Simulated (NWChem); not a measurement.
SiO2: frequency calculation (part 1 of 2)

SiO2, SMILES O=[Si]=O, computed with HF/MINI, RHF (NWChem 7.3.0).

The geometry was optimised with HF/MINI.

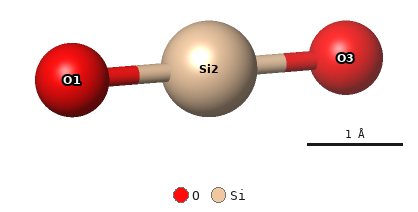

*The structure (ball-and-stick view, seen at a tilt; atoms are numbered from 1 in the order of the input).*

**Summary**

```tsv
quantity	value
outcome	converged
total energy	−435.976954 hartree
basis functions	19
zero-point energy	0.004176 hartree
wavenumbers, lowest and highest	51 and 920 cm⁻¹
hardware	1 thread of AMD EPYC (Zen 3), 24 GiB of memory available, shared host
wall time	1.5 s
peak memory	0.2 GiB
```

**The input**
```
start o2si
title "O2Si"
memory stack 880 mb heap 220 mb global 1100 mb
geometry units angstroms
O      0.000000     0.000000     1.600628
Si     0.000000     0.000000     0.000000
O      0.000000     0.000000    -1.600628
end
basis "ao basis" spherical bse
* library MINI
end
scf
singlet
rhf
print low
end
freq
temp 1 400
end
task scf freq
```

Launch command:
```bash
nwchem o2si.nw > o2si.out
```

**Output**
```
Northwest Computational Chemistry Package (NWChem) 7.3.0
             --------------------------------------------------------

           Job information
           ---------------

    nwchem branch   = 7.3.0
    use scalapack   = T
    input           = o2si.nw
    prefix          = o2si.
    data base       = ./o2si.db
    status          = startup
    nproc           =        1

           Memory information
           ------------------

    heap     =     28835836 doubles =      220.0 Mbytes
    stack    =    115343361 doubles =      880.0 Mbytes
    global   =    144179200 doubles =     1100.0 Mbytes (distinct from heap & stack)
    total    =    288358397 doubles =     2200.0 Mbytes
    verify   = yes
    hardfail = no

           Directory information
           ---------------------

  0 permanent = .
  0 scratch   = .

                                NWChem Input Module
                                -------------------

                                       O2Si
                                       ----

 Scaling coordinates for geometry "geometry" by  1.889725989
 (inverse scale =  0.529177249)

 ORDER OF PRIMARY AXIS IS BEING SET TO 4
 D4H symmetry detected

          ------
          auto-z
          ------
  autoz: insufficient variables                     2                    3
     1 autoz failed with cvr_scaling = 1.2 changing to 1.3
  autoz: insufficient variables                     2                    3
     2 autoz failed with cvr_scaling = 1.3 changing to 1.4
  autoz: insufficient variables                     2                    3
     3 autoz failed with cvr_scaling = 1.4 changing to 1.5
  autoz: insufficient variables                     2                    3
     4 autoz failed with cvr_scaling = 1.5 changing to 1.6
  autoz: insufficient variables                     2                    3
     5 autoz failed with cvr_scaling = 1.6 changing to 1.7
  autoz: insufficient variables                     2                    3

 AUTOZ failed to generate good internal coordinates.
 Cartesian coordinates will be used in optimizations.

                             Geometry "geometry" -> ""
                             -------------------------

 Output coordinates in angstroms (scale by  1.889725989 to convert to a.u.)

  No.       Tag          Charge          X              Y              Z
 ---- ---------------- ---------- -------------- -------------- --------------
    1 O                    8.0000     0.00000000     0.00000000     1.60062800
    2 Si                  14.0000     0.00000000     0.00000000     0.00000000
    3 O                    8.0000     0.00000000     0.00000000    -1.60062800

      Atomic Mass
      -----------

      O                 15.994910
      Si                27.976930

 Effective nuclear repulsion energy (a.u.)      84.6351405473

            Nuclear Dipole moment (a.u.)
            ----------------------------
        X                 Y               Z
 ---------------- ---------------- ----------------
     0.0000000000     0.0000000000     0.0000000000

      Symmetry information
      --------------------

 Group name             D4h
 Group number             28
 Group order              16
 No. of unique centers     2

      Symmetry unique atoms

     1    2

            XYZ format geometry
            -------------------
     3
 geometry
 O                     0.00000000     0.00000000     1.60062800
 Si                    0.00000000     0.00000000     0.00000000
 O                     0.00000000     0.00000000    -1.60062800

 ==============================================================================
                                internuclear distances
 ------------------------------------------------------------------------------
       center one      |      center two      | atomic units |  angstroms
 ------------------------------------------------------------------------------
    2 Si               |   1 O                |     3.02475  |     1.60063
    3 O                |   2 Si               |     3.02475  |     1.60063
 ------------------------------------------------------------------------------
                         number of included internuclear distances:          2
 ==============================================================================

 ==============================================================================
                                 internuclear angles
 ------------------------------------------------------------------------------
        center 1       |       center 2       |       center 3       |  degrees
 ------------------------------------------------------------------------------
    1 O                |   2 Si               |   3 O                |   180.00
 ------------------------------------------------------------------------------
                            number of included internuclear angles:          1
 ==============================================================================

 Summary of "ao basis" -> "" (spherical)
 ------------------------------------------------------------------------------
       Tag                 Description            Shells   Functions and Types
 ---------------- ------------------------------  ------  ---------------------
 *                            MINI                    on all atoms

                   NWChem Nuclear Hessian and Frequency Analysis
                   ---------------------------------------------

                              NWChem Analytic Hessian
                              -----------------------

                      Basis "ao basis" -> "ao basis" (spherical)
                      -----
  [basis functions not shown]

 Summary of "ao basis" -> "ao basis" (spherical)
 ------------------------------------------------------------------------------
       Tag                 Description            Shells   Functions and Types
 ---------------- ------------------------------  ------  ---------------------
 O                            MINI                   3        5   2s1p
 Si                           MINI                   5        9   3s2p

  ncent_ecp
                                 NWChem SCF Module
                                 -----------------

                                       O2Si

  ao basis        = "ao basis"
  functions       =    19
  atoms           =     3
  closed shells   =    15
  open shells     =     0
  charge          =   0.00
  wavefunction    = RHF
  input vectors   = atomic
  output vectors  = ./o2si.movecs
  use symmetry    = F
  symmetry adapt  = F

 Forming initial guess at       0.0s

 Starting SCF solution at       0.1s

       Final RHF  results
       ------------------

         Total SCF energy =   -435.976953869304
      One-electron energy =   -772.728093012763
      Two-electron energy =    252.115998596173
 Nuclear repulsion energy =     84.635140547287

        Time for solution =      0.3s

 HESSIAN: the one electron contributions are done in       0.0s

 HESSIAN: 2-el 1st deriv. term done in                     0.1s

 HESSIAN: 2-el 2nd deriv. term done in                     0.2s

  stpr_wrt_fd_from_sq: overwrite of existing file:./o2si.hess
 stpr_wrt_fd_dipole: overwrite of existing file./o2si.fd_ddipole

 HESSIAN: the two electron contributions are done in       0.3s

                                NWChem CPHF Module
                                ------------------

  scftype          =     RHF
  nclosed          =       15
  nopen            =        0
  variables        =       60
  # of vectors     =        9
  tolerance        = 0.10D-03
  level shift      = 0.00D+00
  max iterations   =       50
  max subspace     =       90

 SCF residual:    1.1604161598390215E-008

Iterative solution of linear equations
  No. of variables       60
  No. of equations        9
  Maximum subspace       90
        Iterations       50
       Convergence  1.0D-04
        Start time      0.7

   iter   nsub   residual    time
   ----  ------  --------  ---------
     1      9    8.02D-01       0.7
     2     18    5.24D-01       0.8
     3     27    1.15D-01       0.8
     4     36    1.27D-02       0.9
     5     45    4.93D-04       0.9
     6     54    6.65D-05       0.9
 HESSIAN: the CPHF contributions are done
  stpr_wrt_fd_from_sq: overwrite of existing file:./o2si.hess
 stpr_wrt_fd_dipole: overwrite of existing file./o2si.fd_ddipole

 Derivative Dipole

 X vector of derivative dipole (au) [debye/angstrom]
 d_dipole_x/<atom=   1,x> =    -0.3982     [   -1.9127]
 d_dipole_x/<atom=   1,y> =     0.0000     [    0.0000]
 d_dipole_x/<atom=   1,z> =    -0.0000     [   -0.0000]
 d_dipole_x/<atom=   2,x> =     0.7964     [    3.8254]
 d_dipole_x/<atom=   2,y> =    -0.0000     [   -0.0000]
 d_dipole_x/<atom=   2,z> =     0.0000     [    0.0000]
 d_dipole_x/<atom=   3,x> =    -0.3982     [   -1.9127]
 d_dipole_x/<atom=   3,y> =    -0.0000     [   -0.0000]
 d_dipole_x/<atom=   3,z> =     0.0000     [    0.0000]

 Y vector of derivative dipole (au) [debye/angstrom]
 d_dipole_y/<atom=   1,x> =     0.0000     [    0.0000]
 d_dipole_y/<atom=   1,y> =    -0.3982     [   -1.9127]
 d_dipole_y/<atom=   1,z> =    -0.0000     [   -0.0000]
 d_dipole_y/<atom=   2,x> =     0.0000     [    0.0000]
 d_dipole_y/<atom=   2,y> =     0.7964     [    3.8254]
 d_dipole_y/<atom=   2,z> =     0.0000     [    0.0000]
 d_dipole_y/<atom=   3,x> =    -0.0000     [   -0.0000]
 d_dipole_y/<atom=   3,y> =    -0.3982     [   -1.9127]
 d_dipole_y/<atom=   3,z> =     0.0000     [    0.0000]

 Z vector of derivative dipole (au) [debye/angstrom]
 d_dipole_z/<atom=   1,x> =     0.0000     [    0.0000]
 d_dipole_z/<atom=   1,y> =    -0.0000     [   -0.0000]
 d_dipole_z/<atom=   1,z> =    -0.0718     [   -0.3447]
 d_dipole_z/<atom=   2,x> =    -0.0000     [   -0.0000]
 d_dipole_z/<atom=   2,y> =     0.0000     [    0.0000]
 d_dipole_z/<atom=   2,z> =     0.1435     [    0.6894]
 d_dipole_z/<atom=   3,x> =    -0.0000     [   -0.0000]
 d_dipole_z/<atom=   3,y> =     0.0000     [    0.0000]
 d_dipole_z/<atom=   3,z> =    -0.0718     [   -0.3447]

 HESSIAN: the Hessian is done

  Vibrational analysis via the FX method

  See chapter 2 in "Molecular Vibrations" by Wilson, Decius and Cross

  Vib: Default input used

  Nuclear Hessian passed symmetry test

 ---------------------------- Atom information ----------------------------
     atom    #        X              Y              Z            mass
```
